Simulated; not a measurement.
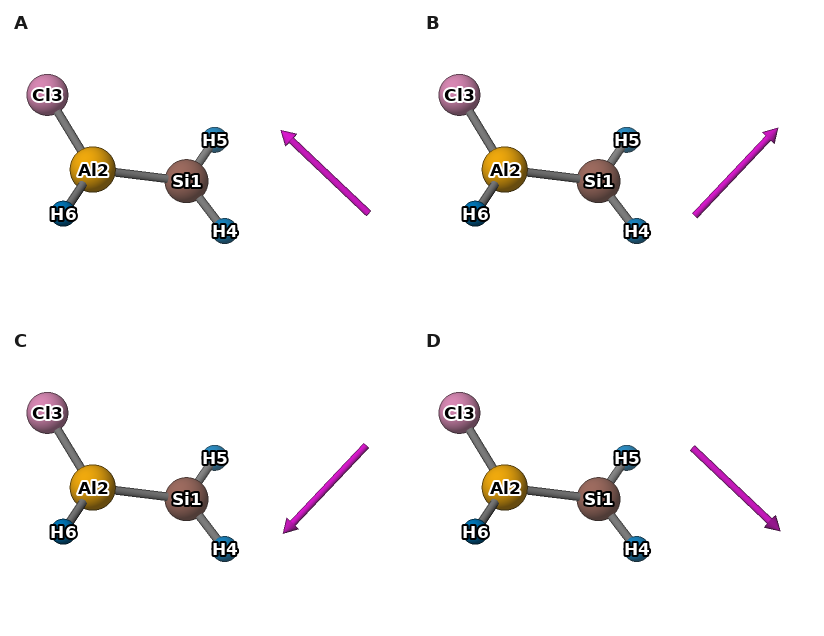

The same molecule four times, each with an arrow. The species is neutral and a spin doublet. Computed geometry: PBE0-D4/def2-TZVP optimisation. No frequency run is at hand to confirm it as a minimum. Method: UKS PBE0-D4/def2-TZVP.

**Which arrow points along the dipole moment, from the negative to the positive end?**

D. The dipole moment is 1.47 D; it points from the side of Cl3 to the side of H4 (the outermost atoms at the two ends).

Time and hardware: the PBE0-D4/def2-TZVP relaxation behind this (6 atoms in its input) took 70 s on 2 threads of Arm Neoverse V2. The host was shared with other jobs. The program was a development build.
